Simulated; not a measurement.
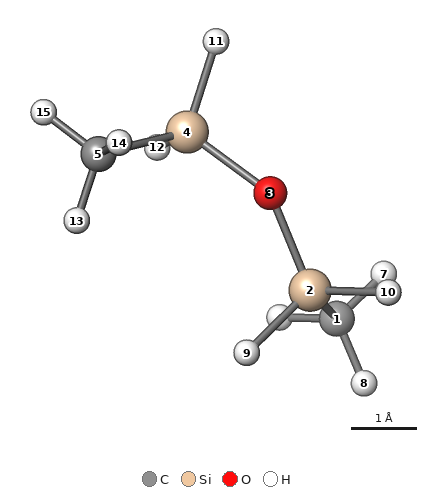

The structure as given in the input (ball-and-stick view, seen at a tilt; atoms are numbered from 1 in the order of the input). Bond lengths as drawn: C–H 1.09 Å, C–Si 1.86 Å, H–Si 1.49 Å and O–Si 1.64 Å.

Geometry relaxation, with input and output: C₂H₁₀OSi₂ (part 1 of 2)

The run: geometry relaxation of C₂H₁₀OSi₂. Method and program: HF/STO-3G, RHF.

The geometry comes from this level: PBE0-D4/def2-TZVP. Figures and captions count atoms from 1; the log counts them from 0 in places.

### Input
```yaml
crystal:
  periodic: [false, false, false]
  atoms:
    - {symbol: C, position_ang: [-2.625720, 0.310300, -0.248710]}
    - {symbol: Si, position_ang: [-1.173950, -0.669330, -0.875010]}
    - {symbol: O, position_ang: [0.204290, 0.210220, -0.800740]}
    - {symbol: Si, position_ang: [1.347440, 0.853310, 0.178220]}
    - {symbol: C, position_ang: [2.479970, -0.466230, 0.838180]}
    - {symbol: H, position_ang: [-2.484490, 0.598240, 0.795950]}
    - {symbol: H, position_ang: [-2.766780, 1.219460, -0.837920]}
    - {symbol: H, position_ang: [-3.541630, -0.283550, -0.315050]}
    - {symbol: H, position_ang: [-1.013500, -1.909330, -0.062520]}
    - {symbol: H, position_ang: [-1.378520, -1.057260, -2.294720]}
    - {symbol: H, position_ang: [2.111540, 1.845700, -0.621250]}
    - {symbol: H, position_ang: [0.686300, 1.563810, 1.310310]}
    - {symbol: H, position_ang: [1.926560, -1.199290, 1.430200]}
    - {symbol: H, position_ang: [2.981860, -0.993370, 0.023410]}
    - {symbol: H, position_ang: [3.246620, -0.022690, 1.479650]}
basis:
  gaussian:
    orbitals: STO-3G
hamiltonian:
  xc: hf
relax:
  f_tol: 0.002
output: {orbitals: {seedname: orbitals}}
```

Launch command:
```bash
dft run run.yaml --threads 1 --pin off --max-ram 3480MiB --events-out events.jsonl --progress --plain --runs-dir runs
```

### Log
```
The last accepted step is kept in runs//last_step.txt (removed where the run ends without a failure and the disk answers)
Functional definition: HF
  name "HF"
  exchange = exact_x
  correlation = 0
596 factors; integrals over basis functions are off by at most 9.7e-6 eV
mean field evaluation 1: about -19747.0650 eV, gradient 2.2e1 eV
mean field evaluation 2: about -19747.1707 eV, gradient 2.2e1 eV
mean field evaluation 4: about -19748.9553 eV, gradient 1.5e0 eV
mean field evaluation 8: about -19748.9654 eV, gradient 1.5e-2 eV
mean field -19748.96540097 eV, -725.7610921561 hartree, gradient 3.7e-5 eV, S^2 0.000000; 0 other end points of the search recorded, 0 dependent functions left out
the calculation of the forces begins
reference -19748.96540097 eV, -725.7610921561 hartree; 29, 29 occupied and 14, 14 virtual orbitals, 596 factors
relax step   1: F+E_penalty+E_count = -19748.96540097 eV  Δ(F+E_penalty+E_count) = +0.000e0 eV  max|allowed force component| = 1.561e0 eV/Å  Δτ_max = 0.0000 Å  (27 SCF iters, accepted)
these checks for a lower state are left out or cut short: starts, cluster_reference, orbital_swaps, neighbouring_geometries, increment
596 factors; integrals over basis functions are off by at most 1.0e-5 eV
mean field evaluation 16: about -19749.2327 eV, gradient 1.4e-5 eV
mean field -19749.23265121 eV, -725.7709134214 hartree, gradient 1.4e-5 eV, S^2 0.000000; 0 other end points of the search recorded, 0 dependent functions left out
[... from here on the field's lines of each further geometry are left out, up to the last ...]
relax step   2: F+E_penalty+E_count = -19749.23265121 eV  Δ(F+E_penalty+E_count) = -2.673e-1 eV  max|allowed force component| = 3.367e-1 eV/Å  Δτ_max = 0.0721 Å  (23 SCF iters, accepted)
relax step   3: F+E_penalty+E_count = -19749.24872598 eV  Δ(F+E_penalty+E_count) = -1.607e-2 eV  max|allowed force component| = 4.058e-1 eV/Å  Δτ_max = 0.0309 Å  (23 SCF iters, accepted)
relax step   4: F+E_penalty+E_count = -19749.28696892 eV  Δ(F+E_penalty+E_count) = -3.824e-2 eV  max|allowed force component| = 6.031e-1 eV/Å  Δτ_max = 0.1407 Å  (30 SCF iters, accepted)
relax step   5: F+E_penalty+E_count = -19749.30751000 eV  Δ(F+E_penalty+E_count) = -2.054e-2 eV  max|allowed force component| = 3.386e-1 eV/Å  Δτ_max = 0.0675 Å  (22 SCF iters, accepted)
relax step   6: F+E_penalty+E_count = -19749.31304972 eV  Δ(F+E_penalty+E_count) = -5.540e-3 eV  max|allowed force component| = 1.842e-1 eV/Å  Δτ_max = 0.0675 Å  (23 SCF iters, accepted)
relax step   7: F+E_penalty+E_count = -19749.31571106 eV  Δ(F+E_penalty+E_count) = -2.661e-3 eV  max|allowed force component| = 1.700e-2 eV/Å  Δτ_max = 0.0271 Å  (24 SCF iters, accepted)
relax step   8: F+E_penalty+E_count = -19749.31580743 eV  Δ(F+E_penalty+E_count) = -9.637e-5 eV  max|allowed force component| = 2.436e-3 eV/Å  Δτ_max = 0.0096 Å  (24 SCF iters, accepted)
relax step   9: F+E_penalty+E_count = -19749.31582729 eV  Δ(F+E_penalty+E_count) = -1.986e-5 eV  max|allowed force component| = 3.969e-3 eV/Å  Δτ_max = 0.0071 Å  (24 SCF iters, accepted)
relax step  10: F+E_penalty+E_count = -19749.31583243 eV  Δ(F+E_penalty+E_count) = -5.132e-6 eV  max|allowed force component| = 7.345e-3 eV/Å  Δτ_max = 0.0105 Å  (24 SCF iters, accepted)
relax step  11: F+E_penalty+E_count = -19749.31583979 eV  Δ(F+E_penalty+E_count) = -7.369e-6 eV  max|allowed force component| = 1.394e-3 eV/Å  Δτ_max = 0.0019 Å  (25 SCF iters, accepted)
relax step  12: F+E_penalty+E_count = -19749.31584301 eV  Δ(F+E_penalty+E_count) = -3.221e-6 eV  max|allowed force component| = 1.451e-3 eV/Å  Δτ_max = 0.0024 Å  (25 SCF iters, accepted)
relax step  13: F+E_penalty+E_count = -19749.31585238 eV  Δ(F+E_penalty+E_count) = -9.361e-6 eV  max|allowed force component| = 3.312e-3 eV/Å  Δτ_max = 0.0096 Å  (24 SCF iters, accepted)
relax step  14: F+E_penalty+E_count = -19749.31586422 eV  Δ(F+E_penalty+E_count) = -1.184e-5 eV  max|allowed force component| = 3.715e-3 eV/Å  Δτ_max = 0.0187 Å  (24 SCF iters, accepted)
relax step  15: F+E_penalty+E_count = -19749.31586915 eV  Δ(F+E_penalty+E_count) = -4.935e-6 eV  max|allowed force component| = 3.455e-3 eV/Å  Δτ_max = 0.0086 Å  (24 SCF iters, accepted)
relax step  16: F+E_penalty+E_count = -19749.31587217 eV  Δ(F+E_penalty+E_count) = -3.017e-6 eV  max|allowed force component| = 1.431e-3 eV/Å  Δτ_max = 0.0065 Å  (24 SCF iters, accepted)
the calculation of the forces begins
reference -19749.31587293 eV, -725.7739717632 hartree; 29, 29 occupied and 14, 14 virtual orbitals, 596 factors
relax step  17: F+E_penalty+E_count = -19749.31587293 eV  Δ(F+E_penalty+E_count) = -7.623e-7 eV  max|allowed force component| = 5.815e-4 eV/Å  Δτ_max = 0.0029 Å  (25 SCF iters, accepted)
596 factors; integrals over basis functions are off by at most 1.7e-5 eV
mean field evaluation 128: about -19749.3159 eV, gradient 1.4e-4 eV
```

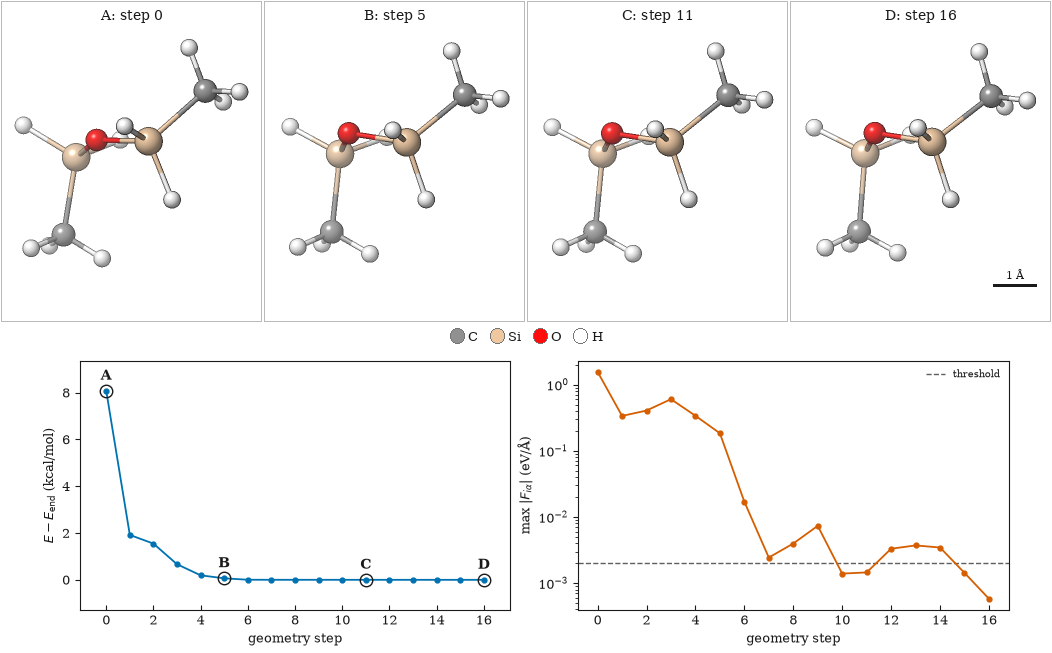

Frames of the relaxation (ball-and-stick view, seen at a tilt) above the curves, on which the letters mark them (the first geometry is step 0 here and step 1 in the log).

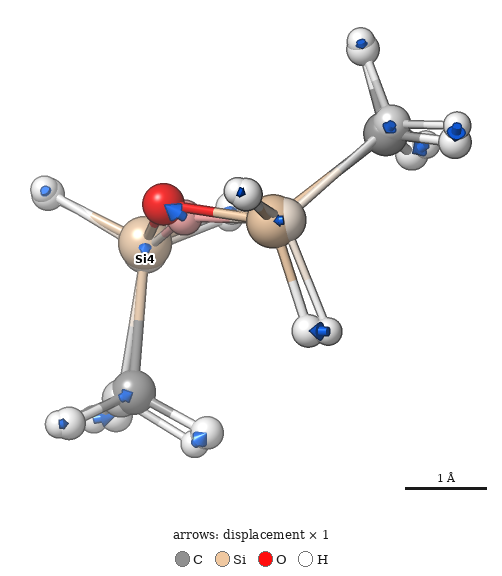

Start (faint) and end (solid) with the displacements as blue arrows, at true length (ball-and-stick view, seen at a tilt). The two geometries are laid on each other by the best rigid fit. The atom that moves furthest after the best rigid fit is O3 (0.34 Å). Largest moves by element: O 0.34 Å, H 0.29 Å, C 0.19 Å, Si 0.13 Å. Among the contacts that change: Si2–H9 1.491 → 1.427 Å, Si2–H10 1.486 → 1.423 Å, O3–Si4 1.637 → 1.652 Å, C1–H6 1.093 → 1.082 Å. Among the angles that change: Si2–O3–Si4 145.7° → 127.0°. Over 16 geometry steps the energy falls by 8.08 kcal/mol. Largest force component: 1.6 eV/Å at the start, 0.00058 eV/Å at the end. (Atoms are counted from 1 in the order of the input.)

```
mean field -19749.31587293 eV, -725.7739717632 hartree, gradient 1.4e-5 eV, S^2 0.000000; 1 other end points of the search recorded, 0 dependent functions left out
the calculation of the forces begins
reference -19749.31587293 eV, -725.7739717632 hartree; 29, 29 occupied and 14, 14 virtual orbitals, 596 factors
Total energy: -19749.31587293 eV, -725.7739717632 hartree
Atom 0 at    -2.466258     0.293389    -0.159736 Å, force     0.000507    -0.000124    -0.000383 eV/Å
Atom 1 at    -1.055300    -0.647908    -0.926415 Å, force    -0.000377    -0.000318     0.000270 eV/Å
Atom 2 at     0.283265     0.302136    -1.115743 Å, force    -0.000182    -0.000194     0.000191 eV/Å
Atom 3 at     1.271356     0.877952     0.076853 Å, force     0.000581     0.000260     0.000271 eV/Å
Atom 4 at     2.293026    -0.477696     0.840447 Å, force    -0.000506     0.000466    -0.000290 eV/Å
Atom 5 at    -2.237219     0.621273     0.845633 Å, force    -0.000111    -0.000108    -0.000229 eV/Å
Atom 6 at    -2.720124     1.170683    -0.739888 Å, force     0.000007    -0.000406     0.000424 eV/Å
Atom 7 at    -3.350548    -0.327882    -0.104651 Å, force     0.000312     0.000364    -0.000179 eV/Å
Atom 8 at    -0.765439    -1.778021    -0.105325 Å, force    -0.000120     0.000352    -0.000074 eV/Å
Atom 9 at    -1.437555    -1.107366    -2.218323 Å, force    -0.000057     0.000180     0.000127 eV/Å
Atom 10 at     2.132099     1.845754    -0.513680 Å, force    -0.000116    -0.000169    -0.000005 eV/Å
Atom 11 at     0.511882     1.508042     1.107172 Å, force     0.000269    -0.000388    -0.000138 eV/Å
Atom 12 at     1.680505    -1.211982     1.346772 Å, force     0.000196    -0.000050    -0.000125 eV/Å
Atom 13 at     2.880703    -0.999109     0.096515 Å, force    -0.000148     0.000280     0.000434 eV/Å
Atom 14 at     2.979598    -0.069274     1.570370 Å, force    -0.000257    -0.000145    -0.000294 eV/Å
Dipole moment:    -0.040087    -0.042790     0.158005 e Å
```

### Trajectory as extended XYZ (Å, eV, eV/Å), 15 of the 17 frames kept, from step=1 to step=17
```
15
Properties=species:S:1:pos:R:3:forces:R:3 step=1 energy=-19748.96540
C    -2.6257    0.3103   -0.2487   -0.3220   0.0501   0.0767
Si   -1.1740   -0.6693   -0.8750    0.8184  -1.4685  -0.2325
O     0.2043    0.2102   -0.8007    0.0925   0.0942  -0.3567
Si    1.3474    0.8533    0.1782   -0.8130   1.4912   0.1548
C     2.4800   -0.4662    0.8382    0.2571  -0.1177   0.1786
H    -2.4845    0.5982    0.7960   -0.1450  -0.0771  -0.4681
H    -2.7668    1.2195   -0.8379   -0.0100  -0.3759   0.3195
H    -3.5416   -0.2836   -0.3150    0.3782   0.3633   0.0678
H    -1.0135   -1.9093   -0.0625   -0.3157   1.3486  -0.9019
H    -1.3785   -1.0573   -2.2947    0.1613   0.4413   1.5615
H     2.1115    1.8457   -0.6212   -0.7815  -1.1109   0.9004
H     0.6863    1.5638    1.3103    0.8532  -0.7801  -1.1814
H     1.9266   -1.1993    1.4302    0.3266   0.2731  -0.2531
H     2.9819   -0.9934    0.0234   -0.1804   0.1737   0.4249
H     3.2466   -0.0227    1.4796   -0.3196  -0.3052  -0.2906
15
Properties=species:S:1:pos:R:3:forces:R:3 step=2 energy=-19749.23265
C    -2.6181    0.2985   -0.2518   -0.0047   0.0860   0.0619
Si   -1.1531   -0.6675   -0.8738    0.0772   0.2115   0.2651
O     0.2127    0.2189   -0.8332    0.0866   0.0891  -0.3367
Si    1.3286    0.8537    0.1689   -0.1618  -0.2986   0.0663
C     2.4730   -0.4536    0.8379   -0.0119  -0.1048   0.0084
H    -2.4913    0.5987    0.7805   -0.0026  -0.0073  -0.0045
H    -2.7771    1.1980   -0.8324    0.0141  -0.0147  -0.0042
H    -3.5269   -0.2868   -0.3077    0.0467  -0.0392  -0.0215
H    -1.0285   -1.8512   -0.0948    0.0415  -0.1046   0.0893
H    -1.3806   -1.0379   -2.2253   -0.0143  -0.0534  -0.1333
H     2.0849    1.7956   -0.5771    0.0650   0.1082  -0.0691
H     0.7215    1.5270    1.2651   -0.0899   0.0536   0.0982
H     1.9393   -1.1931    1.4212    0.0033   0.0084   0.0011
H     2.9858   -0.9785    0.0424   -0.0126   0.0165  -0.0025
H     3.2297   -0.0217    1.4802   -0.0367   0.0494  -0.0184
15
Properties=species:S:1:pos:R:3:forces:R:3 step=3 energy=-19749.24873
C    -2.6001    0.3039   -0.2418   -0.0008  -0.0042  -0.0026
Si   -1.1419   -0.6636   -0.8763   -0.0062   0.0445   0.2195
O     0.2195    0.2261   -0.8601    0.1043   0.1075  -0.4058
Si    1.3203    0.8528    0.1601   -0.0879  -0.1417   0.1481
C     2.4533   -0.4608    0.8350    0.0014   0.0049   0.0008
H    -2.4687    0.6078    0.7884    0.0096  -0.0059   0.0030
H    -2.7694    1.1982   -0.8266    0.0015   0.0018  -0.0022
H    -3.5013   -0.2928   -0.2914   -0.0113  -0.0014   0.0016
H    -1.0016   -1.8416   -0.0859    0.0210  -0.0348   0.0388
H    -1.3804   -1.0490   -2.2249   -0.0308  -0.0245  -0.0383
H     2.0831    1.8051   -0.5717    0.0413   0.0360  -0.0037
H     0.6948    1.5177    1.2550   -0.0404   0.0143   0.0362
H     1.9169   -1.2021    1.4127   -0.0106   0.0048   0.0007
H     2.9765   -0.9804    0.0433   -0.0002  -0.0002  -0.0032
H     3.1990   -0.0212    1.4841    0.0091  -0.0009   0.0070
15
Properties=species:S:1:pos:R:3:forces:R:3 step=4 energy=-19749.28697
C    -2.5345    0.3136   -0.2096    0.0258  -0.0911  -0.0303
Si   -1.0928   -0.6480   -0.8894   -0.4825  -0.6031  -0.0381
O     0.2531    0.2616   -0.9921    0.1282   0.1337  -0.5028
Si    1.2846    0.8513    0.1205    0.3684   0.4866   0.4755
C     2.3822   -0.4766    0.8258   -0.0212   0.0967   0.0087
H    -2.3594    0.6397    0.8071   -0.0254   0.0303  -0.0113
H    -2.7464    1.1887   -0.8097   -0.0117   0.0092   0.0369
H    -3.4230   -0.3058   -0.2064    0.0119   0.0610   0.0187
H    -0.8809   -1.7935   -0.0487   -0.0182   0.2155  -0.1679
H    -1.4129   -1.0999   -2.2128    0.0829   0.0819   0.2914
H     2.0998    1.8400   -0.5243   -0.1915  -0.2001   0.1440
H     0.5770    1.4723    1.2056    0.1188  -0.1093  -0.2215
H     1.8156   -1.2258    1.3629    0.0318  -0.0238  -0.0119
H     2.9478   -0.9768    0.0508   -0.0050  -0.0268   0.0298
H     3.0899   -0.0408    1.5203   -0.0123  -0.0607  -0.0212
```

A run of the calculation behind this (15 atoms in its input) needed 23 s on one thread of Arm Neoverse V1. The host was shared with other jobs. The program was a development build.
